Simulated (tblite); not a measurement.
# Run report: C₆H₁₅ClSi, geometry relaxation (part 1 of 2)

The run: geometry relaxation of C₆H₁₅ClSi. Method and program: GFN2-xTB geometry optimisation, gas phase (tblite 0.8.0).

It belongs to a series of runs on one base structure; here: CH2 inserted into a C-C bond.

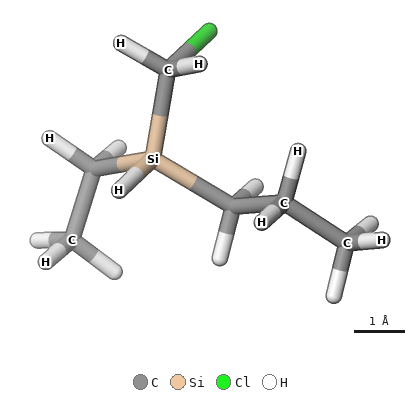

**Figure 1.** The starting structure (stick view, seen at a tilt).

Input file
```
{"job": {"kind": "relax", "xc": "GFN2-xTB", "basis": "xTB"}, "charge": 0, "multiplicity": 1}
C      3.330200     0.150600    -0.269400
C      2.003600     0.634300     0.324200
C      0.829900    -0.165000    -0.217500
Si    -0.869400     0.333900     0.468600
C     -2.224100    -0.751100    -0.274200
C     -2.113200    -2.241700    -0.000300
C     -1.224900     2.131600     0.229100
Cl    -1.214000     2.519500    -1.497600
H      3.326800     0.274400    -1.355000
H      3.492300    -0.904400    -0.038100
H      4.154100     0.729000     0.137800
H      1.883700     1.695500     0.122200
H      2.052600     0.527200     1.434900
H      0.789700    -0.051300    -1.313700
H      0.968200    -1.219300    -0.014500
H     -0.848200     0.051400     1.950600
H     -2.224500    -0.591000    -1.363200
H     -3.190700    -0.398800     0.092900
H     -1.179100    -2.652600    -0.396100
H     -2.938100    -2.775900    -0.453800
H     -2.133700    -2.439800     1.082500
H     -0.475300     2.761800     0.717400
H     -2.200900     2.408800     0.643400
```

The first line tells a small driver script what to run in tblite; the rest is the geometry in Å.

Hardware: 1 CPU thread, shared host.

Run as:
```bash
OMP_NUM_THREADS=1 python <driver script> task.json out
```

What the program printed
```
step      E/eV     max force
  0    -728.03438    2.108
  1    -728.11637    0.768
  2    -728.13027    0.259
  3    -728.13906    0.330
  4    -728.14510    0.308
  5    -728.15123    0.186
  6    -728.15412    0.123
  7    -728.15551    0.083
  8    -728.15614    0.074
  9    -728.15678    0.069
 10    -728.15734    0.068
 11    -728.15776    0.063
 12    -728.15801    0.036
 13    -728.15815    0.038
 14    -728.15828    0.036
 15    -728.15842    0.045
 16    -728.15855    0.043
 17    -728.15865    0.029
 18    -728.15874    0.035
 19    -728.15886    0.039
 20    -728.15899    0.033
 21    -728.15909    0.019
 22    -728.15914    0.019
 23    -728.15919    0.022
 24    -728.15925    0.026
 25    -728.15934    0.025
 26    -728.15944    0.020
 27    -728.15954    0.021
 28    -728.15964    0.031
 29    -728.15974    0.034
 30    -728.15983    0.022
 31    -728.15989    0.018
 32    -728.15994    0.017
 33    -728.15999    0.018
 34    -728.16003    0.015
 35    -728.16009    0.015
 36    -728.16014    0.022
 37    -728.16020    0.028
 38    -728.16026    0.023
 39    -728.16032    0.016
 40    -728.16038    0.015
 41    -728.16043    0.020
 42    -728.16049    0.020
 43    -728.16054    0.014
 44    -728.16058    0.014
 45    -728.16063    0.018
 46    -728.16068    0.022
 47    -728.16073    0.018
 48    -728.16077    0.013
 49    -728.16080    0.013
 50    -728.16083    0.012
 51    -728.16085    0.010
 52    -728.16087    0.012
 53    -728.16089    0.013
 54    -728.16092    0.015
 55    -728.16094    0.010
 56    -728.16097    0.010
 57    -728.16100    0.012
 58    -728.16103    0.016
 59    -728.16106    0.014
 60    -728.16108    0.011
 61    -728.16110    0.011
 62    -728.16113    0.013
 63    -728.16116    0.014
 64    -728.16118    0.011
 65    -728.16121    0.012
 66    -728.16124    0.012
 67    -728.16127    0.016
 68    -728.16131    0.013
 69    -728.16134    0.011
 70    -728.16137    0.013
 71    -728.16140    0.013
 72    -728.16142    0.012
 73    -728.16145    0.012
 74    -728.16147    0.012
 75    -728.16149    0.012
 76    -728.16151    0.014
 77    -728.16153    0.010
```

Trajectory as extended XYZ (Å, eV, eV/Å), 21 of the 78 frames kept, from step=0 to step=77
```
23
Properties=species:S:1:pos:R:3:forces:R:3 step=0 energy=-728.03438
C     3.3302    0.1506   -0.2694   -0.1730   0.0380  -0.0450
C     2.0036    0.6343    0.3242    0.4020  -0.3040   0.7390
C     0.8299   -0.1650   -0.2175   -0.3400   0.3780  -0.4970
Si   -0.8694    0.3339    0.4686    0.5580  -1.7060   1.1060
C    -2.2241   -0.7511   -0.2742   -0.2680   0.1670  -0.5160
C    -2.1132   -2.2417   -0.0003    0.3640  -0.1300   0.4670
C    -1.2249    2.1316    0.2291   -0.2910   1.2670   0.4260
Cl   -1.2140    2.5195   -1.4976   -0.0430   0.1170  -0.2000
H     3.3268    0.2744   -1.3550   -0.0030  -0.0480   0.1490
H     3.4923   -0.9044   -0.0381   -0.0270   0.1580  -0.0430
H     4.1541    0.7290    0.1378    0.0730  -0.0130   0.0080
H     1.8837    1.6955    0.1222   -0.0780   0.0730  -0.1330
H     2.0526    0.5272    1.4349   -0.0820   0.0170  -0.6660
H     0.7897   -0.0513   -1.3137    0.1760  -0.0830   0.2470
H     0.9682   -1.2193   -0.0145    0.1750  -0.1970   0.0140
H    -0.8482    0.0514    1.9506   -0.0360   0.2460  -0.3720
H    -2.2245   -0.5910   -1.3632   -0.1280  -0.0930   0.2020
H    -3.1907   -0.3988    0.0929   -0.0200  -0.0450  -0.0730
H    -1.1791   -2.6526   -0.3961   -0.1970   0.1310   0.0760
H    -2.9381   -2.7759   -0.4538   -0.1220  -0.0900  -0.0830
H    -2.1337   -2.4398    1.0825    0.0270   0.0950  -0.3970
H    -0.4753    2.7618    0.7174   -0.1420  -0.0340  -0.1710
H    -2.2009    2.4088    0.6434    0.1750   0.0580  -0.2350
23
Properties=species:S:1:pos:R:3:forces:R:3 step=4 energy=-728.14510
C     3.3279    0.1542   -0.2663    0.0330   0.0000  -0.0160
C     2.0107    0.6293    0.3311   -0.0180  -0.0120  -0.0020
C     0.8298   -0.1624   -0.2250    0.0020  -0.0560  -0.0130
Si   -0.8561    0.2814    0.5130   -0.0510   0.1530  -0.1500
C    -2.2334   -0.7513   -0.2853   -0.0150   0.0220   0.0010
C    -2.1120   -2.2428    0.0031   -0.0130  -0.0100  -0.0070
C    -1.2277    2.1450    0.2457    0.0120  -0.0500   0.0350
Cl   -1.2179    2.5272   -1.5011   -0.0100  -0.0250   0.1280
H     3.3237    0.2725   -1.3472   -0.0130   0.0140  -0.0210
H     3.4914   -0.8968   -0.0407    0.0080  -0.0260   0.0150
H     4.1588    0.7265    0.1371    0.0460   0.0130   0.0130
H     1.8801    1.6901    0.1157   -0.0340   0.0250  -0.0530
H     2.0477    0.5225    1.4164   -0.0200  -0.0320   0.0320
H     0.8035   -0.0527   -1.3110    0.0420   0.0110   0.0010
H     0.9851   -1.2221   -0.0213    0.1610  -0.0670  -0.0630
H    -0.8499    0.0633    1.9557   -0.0030   0.0100   0.3080
H    -2.2354   -0.5961   -1.3649   -0.0420  -0.0090  -0.0080
H    -3.1970   -0.4010    0.0858   -0.0510  -0.0090  -0.0450
H    -1.1840   -2.6458   -0.3933    0.0140   0.0260  -0.0200
H    -2.9379   -2.7810   -0.4538   -0.0360  -0.0750  -0.0180
H    -2.1312   -2.4343    1.0729   -0.0030   0.0250   0.0080
H    -0.4747    2.7766    0.7121   -0.0700   0.0170  -0.0510
H    -2.2064    2.4246    0.6314    0.0620   0.0530  -0.0750
23
Properties=species:S:1:pos:R:3:forces:R:3 step=8 energy=-728.15614
C     3.3311    0.1554   -0.2658   -0.0060  -0.0030   0.0000
C     2.0101    0.6282    0.3301    0.0000  -0.0050   0.0030
C     0.8326   -0.1708   -0.2261    0.0080  -0.0150   0.0160
Si   -0.8575    0.2794    0.5215    0.0060  -0.0220   0.0340
C    -2.2393   -0.7504   -0.2871   -0.0100   0.0030   0.0150
C    -2.1159   -2.2435    0.0005   -0.0050   0.0080  -0.0020
C    -1.2268    2.1425    0.2522   -0.0020   0.0120  -0.0150
Cl   -1.2198    2.5255   -1.4892    0.0180  -0.0360  -0.0450
H     3.3216    0.2740   -1.3473    0.0160   0.0090   0.0000
H     3.4929   -0.8968   -0.0398    0.0140   0.0050   0.0020
H     4.1649    0.7264    0.1374   -0.0130  -0.0030  -0.0090
H     1.8743    1.6883    0.1075   -0.0160  -0.0200   0.0000
H     2.0433    0.5175    1.4157    0.0000   0.0200   0.0120
H     0.8130   -0.0516   -1.3117   -0.0250   0.0030   0.0110
H     1.0127   -1.2303   -0.0335    0.0450  -0.0130  -0.0360
H    -0.8510    0.0716    1.9861   -0.0040   0.0410  -0.0610
H    -2.2445   -0.5984   -1.3678    0.0090   0.0150   0.0110
H    -3.2069   -0.4029    0.0773   -0.0240  -0.0020  -0.0090
H    -1.1841   -2.6396   -0.3954   -0.0090   0.0150  -0.0140
H    -2.9396   -2.7913   -0.4544    0.0160  -0.0080   0.0090
H    -2.1312   -2.4293    1.0716   -0.0120   0.0000  -0.0020
H    -0.4801    2.7859    0.7073    0.0170   0.0030   0.0380
H    -2.2046    2.4373    0.6211   -0.0220  -0.0050   0.0400
23
Properties=species:S:1:pos:R:3:forces:R:3 step=12 energy=-728.15801
C     3.3310    0.1552   -0.2660    0.0030   0.0070   0.0070
C     2.0097    0.6264    0.3314   -0.0020  -0.0040  -0.0050
C     0.8341   -0.1761   -0.2239    0.0000  -0.0020  -0.0040
Si   -0.8574    0.2783    0.5234    0.0000  -0.0120  -0.0300
C    -2.2429   -0.7490   -0.2849   -0.0070   0.0000  -0.0030
C    -2.1174   -2.2424    0.0001   -0.0020   0.0030   0.0020
C    -1.2269    2.1441    0.2522    0.0090  -0.0300   0.0170
Cl   -1.2162    2.5166   -1.4931    0.0090  -0.0160   0.0180
H     3.3242    0.2760   -1.3475   -0.0050  -0.0060   0.0110
H     3.4961   -0.8964   -0.0392    0.0030   0.0050  -0.0070
H     4.1642    0.7267    0.1363    0.0010   0.0120   0.0090
H     1.8696    1.6848    0.1055   -0.0050  -0.0030  -0.0010
H     2.0427    0.5206    1.4180    0.0080   0.0060  -0.0120
H     0.8089   -0.0503   -1.3088   -0.0150   0.0110   0.0050
H     1.0277   -1.2355   -0.0435   -0.0150  -0.0020  -0.0020
H    -0.8520    0.0815    1.9848   -0.0020   0.0160   0.0170
H    -2.2441   -0.5952   -1.3654    0.0070   0.0120   0.0020
H    -3.2136   -0.4036    0.0740    0.0010   0.0040   0.0080
H    -1.1855   -2.6350   -0.3986    0.0020   0.0120   0.0060
H    -2.9379   -2.7954   -0.4535   -0.0060   0.0110  -0.0060
H    -2.1336   -2.4286    1.0711    0.0060  -0.0060  -0.0010
H    -0.4802    2.7862    0.7122   -0.0060  -0.0100  -0.0150
H    -2.2053    2.4378    0.6255    0.0170  -0.0100  -0.0160
23
Properties=species:S:1:pos:R:3:forces:R:3 step=15 energy=-728.15842
C     3.3314    0.1561   -0.2650    0.0050   0.0010  -0.0040
C     2.0094    0.6257    0.3308    0.0010   0.0060   0.0030
C     0.8344   -0.1775   -0.2238   -0.0070  -0.0010  -0.0060
Si   -0.8572    0.2756    0.5217    0.0000   0.0000   0.0450
C    -2.2447   -0.7486   -0.2846    0.0030   0.0040   0.0010
C    -2.1182   -2.2416    0.0002   -0.0020  -0.0030  -0.0030
C    -1.2256    2.1403    0.2539    0.0030   0.0080  -0.0220
Cl   -1.2140    2.5121   -1.4921    0.0080  -0.0160   0.0140
H     3.3242    0.2758   -1.3461    0.0000   0.0050  -0.0100
H     3.4974   -0.8955   -0.0399    0.0050  -0.0020   0.0070
H     4.1640    0.7285    0.1373   -0.0020   0.0100   0.0080
H     1.8677    1.6835    0.1049   -0.0050   0.0100  -0.0090
H     2.0437    0.5222    1.4171   -0.0010  -0.0050   0.0090
H     0.8058   -0.0484   -1.3077   -0.0010   0.0050  -0.0150
H     1.0287   -1.2369   -0.0462   -0.0110  -0.0100   0.0000
H    -0.8525    0.0862    1.9854    0.0000   0.0050  -0.0040
H    -2.2431   -0.5927   -1.3647   -0.0070   0.0020  -0.0040
H    -3.2151   -0.4030    0.0744    0.0020   0.0060   0.0050
H    -1.1856   -2.6322   -0.3985    0.0040   0.0030   0.0000
H    -2.9381   -2.7947   -0.4541   -0.0070   0.0040  -0.0060
H    -2.1333   -2.4292    1.0709    0.0000   0.0000   0.0000
H    -0.4803    2.7850    0.7117    0.0090  -0.0150  -0.0020
H    -2.2038    2.4363    0.6247    0.0030  -0.0170  -0.0060
23
Properties=species:S:1:pos:R:3:forces:R:3 step=19 energy=-728.15886
C     3.3323    0.1576   -0.2647   -0.0090   0.0040   0.0000
C     2.0087    0.6255    0.3304   -0.0060  -0.0060  -0.0050
C     0.8335   -0.1793   -0.2245    0.0010   0.0060   0.0030
Si   -0.8567    0.2730    0.5263    0.0040   0.0040  -0.0220
C    -2.2457   -0.7471   -0.2835    0.0040   0.0010   0.0070
C    -2.1195   -2.2407   -0.0006    0.0020   0.0060  -0.0020
C    -1.2232    2.1365    0.2528    0.0030  -0.0070   0.0130
Cl   -1.2091    2.5034   -1.4912    0.0070  -0.0030  -0.0300
H     3.3246    0.2770   -1.3463    0.0080   0.0060   0.0060
H     3.5002   -0.8939   -0.0391    0.0020   0.0120   0.0050
H     4.1627    0.7325    0.1397   -0.0080   0.0000  -0.0070
H     1.8647    1.6832    0.1023    0.0030  -0.0110   0.0010
H     2.0442    0.5231    1.4173   -0.0090  -0.0020  -0.0110
H     0.8020   -0.0455   -1.3086    0.0020  -0.0050   0.0130
H     1.0275   -1.2398   -0.0500   -0.0030   0.0120  -0.0060
H    -0.8530    0.0921    1.9884    0.0020  -0.0140   0.0360
H    -2.2437   -0.5896   -1.3638   -0.0040   0.0000   0.0130
H    -3.2160   -0.4009    0.0758    0.0070   0.0020   0.0030
H    -1.1853   -2.6285   -0.3986   -0.0070  -0.0060  -0.0060
H    -2.9395   -2.7930   -0.4560    0.0060   0.0020  -0.0020
H    -2.1335   -2.4299    1.0701   -0.0090   0.0020  -0.0060
H    -0.4779    2.7804    0.7112    0.0070  -0.0020   0.0020
H    -2.2019    2.4307    0.6227   -0.0020   0.0000  -0.0030
23
Properties=species:S:1:pos:R:3:forces:R:3 step=23 energy=-728.15919
C     3.3318    0.1595   -0.2646    0.0030   0.0010   0.0010
C     2.0072    0.6247    0.3293   -0.0010   0.0030   0.0000
C     0.8324   -0.1796   -0.2247   -0.0030  -0.0040   0.0000
Si   -0.8557    0.2712    0.5298   -0.0020  -0.0040   0.0160
C    -2.2457   -0.7457   -0.2814   -0.0010  -0.0010   0.0040
C    -2.1202   -2.2394   -0.0015   -0.0020  -0.0040   0.0000
C    -1.2207    2.1332    0.2524    0.0020   0.0020  -0.0100
Cl   -1.2037    2.4959   -1.4944    0.0070  -0.0050   0.0100
H     3.3264    0.2791   -1.3460    0.0010   0.0000  -0.0010
H     3.5029   -0.8908   -0.0374    0.0000  -0.0020  -0.0010
H     4.1602    0.7363    0.1404    0.0000   0.0090  -0.0010
H     1.8627    1.6818    0.1004   -0.0020   0.0050   0.0030
H     2.0425    0.5229    1.4158   -0.0060  -0.0020   0.0020
H     0.7995   -0.0442   -1.3081   -0.0040  -0.0010  -0.0040
H     1.0257   -1.2403   -0.0537    0.0080  -0.0050   0.0030
H    -0.8528    0.0935    1.9953    0.0040  -0.0120  -0.0180
H    -2.2451   -0.5870   -1.3611    0.0050   0.0070   0.0020
H    -3.2154   -0.3986    0.0782    0.0000   0.0000   0.0120
H    -1.1863   -2.6271   -0.4001   -0.0020  -0.0050  -0.0040
H    -2.9397   -2.7912   -0.4581   -0.0020   0.0010  -0.0050
H    -2.1354   -2.4301    1.0686   -0.0050  -0.0040   0.0030
H    -0.4748    2.7763    0.7110   -0.0060   0.0060  -0.0050
H    -2.2005    2.4266    0.6201    0.0060   0.0130  -0.0070
23
Properties=species:S:1:pos:R:3:forces:R:3 step=27 energy=-728.15954
C     3.3317    0.1627   -0.2641    0.0020   0.0040  -0.0020
C     2.0049    0.6243    0.3278    0.0020   0.0060   0.0060
C     0.8307   -0.1815   -0.2249    0.0100  -0.0040  -0.0070
Si   -0.8548    0.2683    0.5354    0.0080   0.0010  -0.0120
C    -2.2460   -0.7445   -0.2767    0.0000  -0.0020   0.0010
C    -2.1219   -2.2393   -0.0025   -0.0100  -0.0020  -0.0060
C    -1.2171    2.1296    0.2501   -0.0010   0.0090   0.0160
Cl   -1.1942    2.4850   -1.4966    0.0070  -0.0020  -0.0170
H     3.3290    0.2816   -1.3454   -0.0110  -0.0030  -0.0050
H     3.5059   -0.8870   -0.0357    0.0040   0.0030   0.0010
H     4.1570    0.7443    0.1405    0.0010  -0.0010   0.0080
H     1.8596    1.6813    0.0998   -0.0080   0.0080  -0.0020
H     2.0376    0.5221    1.4141    0.0090   0.0000   0.0130
H     0.7945   -0.0435   -1.3077   -0.0060  -0.0030  -0.0100
H     1.0277   -1.2419   -0.0569    0.0020  -0.0050   0.0050
H    -0.8505    0.0888    1.9991    0.0050  -0.0080   0.0040
H    -2.2447   -0.5807   -1.3557   -0.0060   0.0030   0.0020
H    -3.2143   -0.3965    0.0861   -0.0010  -0.0090   0.0020
H    -1.1891   -2.6278   -0.4033    0.0010   0.0060   0.0140
H    -2.9408   -2.7885   -0.4629   -0.0160   0.0000  -0.0010
H    -2.1400   -2.4325    1.0673    0.0050  -0.0140  -0.0080
H    -0.4736    2.7747    0.7086    0.0190   0.0090   0.0010
H    -2.1964    2.4280    0.6138   -0.0170   0.0030  -0.0030
23
Properties=species:S:1:pos:R:3:forces:R:3 step=31 energy=-728.15989
C     3.3317    0.1667   -0.2637   -0.0030   0.0030   0.0030
C     2.0033    0.6251    0.3275    0.0000  -0.0030  -0.0030
C     0.8311   -0.1836   -0.2264   -0.0030   0.0050   0.0060
Si   -0.8526    0.2661    0.5388   -0.0040   0.0070  -0.0010
C    -2.2465   -0.7438   -0.2720   -0.0030   0.0000   0.0000
C    -2.1255   -2.2401   -0.0045    0.0000  -0.0010   0.0010
C    -1.2136    2.1286    0.2499    0.0040   0.0030  -0.0080
Cl   -1.1835    2.4744   -1.5006    0.0050  -0.0030   0.0120
H     3.3287    0.2833   -1.3456   -0.0070   0.0040   0.0070
H     3.5095   -0.8822   -0.0339    0.0010   0.0080   0.0020
H     4.1544    0.7516    0.1421    0.0020  -0.0040  -0.0040
H     1.8551    1.6821    0.0994   -0.0030  -0.0080   0.0050
H     2.0351    0.5215    1.4144    0.0100   0.0070  -0.0100
H     0.7893   -0.0439   -1.3092    0.0140  -0.0080   0.0070
H     1.0301   -1.2440   -0.0586    0.0010   0.0080  -0.0030
H    -0.8469    0.0822    2.0025    0.0060   0.0030  -0.0060
H    -2.2460   -0.5743   -1.3501   -0.0140  -0.0050   0.0000
H    -3.2135   -0.3965    0.0943   -0.0040  -0.0020  -0.0010
H    -1.1918   -2.6277   -0.4038   -0.0020  -0.0010  -0.0040
H    -2.9453   -2.7859   -0.4678   -0.0010   0.0030   0.0010
H    -2.1436   -2.4381    1.0643   -0.0060  -0.0100  -0.0010
H    -0.4692    2.7752    0.7062   -0.0040  -0.0020   0.0000
H    -2.1950    2.4304    0.6068    0.0100  -0.0040  -0.0020
23
Properties=species:S:1:pos:R:3:forces:R:3 step=35 energy=-728.16009
C     3.3314    0.1698   -0.2631    0.0030  -0.0020  -0.0030
C     2.0022    0.6252    0.3271    0.0010   0.0070   0.0070
C     0.8307   -0.1841   -0.2261    0.0050  -0.0050  -0.0010
Si   -0.8521    0.2657    0.5403   -0.0010  -0.0130  -0.0050
C    -2.2478   -0.7434   -0.2690   -0.0080  -0.0030   0.0000
C    -2.1277   -2.2406   -0.0056   -0.0020  -0.0010   0.0010
C    -1.2104    2.1280    0.2487    0.0030  -0.0080   0.0050
Cl   -1.1754    2.4672   -1.5017    0.0040   0.0060  -0.0130
H     3.3268    0.2855   -1.3446    0.0020   0.0040  -0.0080
H     3.5120   -0.8780   -0.0321   -0.0020  -0.0080   0.0010
H     4.1534    0.7556    0.1421    0.0010   0.0080  -0.0050
H     1.8515    1.6815    0.0999    0.0010   0.0120  -0.0040
H     2.0361    0.5228    1.4134   -0.0010  -0.0010   0.0150
H     0.7897   -0.0458   -1.3088    0.0080   0.0040  -0.0030
H     1.0318   -1.2440   -0.0601   -0.0040  -0.0080   0.0110
H    -0.8431    0.0793    2.0033    0.0030   0.0070   0.0000
H    -2.2505   -0.5717   -1.3468   -0.0070  -0.0060   0.0000
H    -3.2143   -0.3971    0.0993   -0.0050   0.0020   0.0060
H    -1.1940   -2.6277   -0.4052   -0.0040  -0.0020  -0.0080
H    -2.9484   -2.7836   -0.4707    0.0030   0.0000  -0.0050
H    -2.1472   -2.4439    1.0622   -0.0030   0.0020   0.0030
H    -0.4669    2.7752    0.7051    0.0020   0.0010   0.0040
H    -2.1923    2.4310    0.6023    0.0000   0.0010   0.0020
23
Properties=species:S:1:pos:R:3:forces:R:3 step=38 energy=-728.16026
C     3.3315    0.1724   -0.2630   -0.0050   0.0050   0.0010
C     2.0017    0.6266    0.3281    0.0040  -0.0020   0.0040
C     0.8312   -0.1851   -0.2256    0.0140  -0.0010   0.0000
Si   -0.8521    0.2635    0.5409    0.0090   0.0020  -0.0210
C    -2.2505   -0.7435   -0.2663   -0.0050  -0.0040   0.0000
C    -2.1301   -2.2414   -0.0064   -0.0070  -0.0030  -0.0030
C    -1.2069    2.1264    0.2478   -0.0030   0.0040  -0.0010
Cl   -1.1673    2.4621   -1.5040    0.0030   0.0060   0.0020
H     3.3251    0.2881   -1.3449    0.0060  -0.0050   0.0040
H     3.5138   -0.8752   -0.0303   -0.0040   0.0090  -0.0090
H     4.1528    0.7604    0.1410   -0.0050   0.0020  -0.0080
H     1.8486    1.6829    0.1000    0.0070  -0.0050   0.0030
H     2.0373    0.5241    1.4148   -0.0090   0.0030  -0.0010
H     0.7925   -0.0471   -1.3087    0.0000   0.0040   0.0070
H     1.0325   -1.2449   -0.0591    0.0020  -0.0030   0.0120
H    -0.8387    0.0782    2.0032   -0.0020   0.0040   0.0120
H    -2.2567   -0.5710   -1.3441   -0.0020  -0.0010   0.0050
H    -3.2162   -0.3974    0.1049    0.0000  -0.0010   0.0080
H    -1.1970   -2.6281   -0.4081   -0.0060   0.0030   0.0010
H    -2.9509   -2.7814   -0.4743   -0.0040  -0.0100  -0.0050
H    -2.1513   -2.4490    1.0607    0.0040   0.0080  -0.0050
H    -0.4647    2.7751    0.7049    0.0030  -0.0120  -0.0010
H    -2.1893    2.4315    0.5986    0.0000  -0.0030  -0.0030
```

Cost: the GFN2-xTB geometry optimisation behind this (23 atoms in its input) took 1.2 s of wall time on one thread of Arm Neoverse N1, with a peak memory of 0.18 GiB. The machine was shared with other jobs.
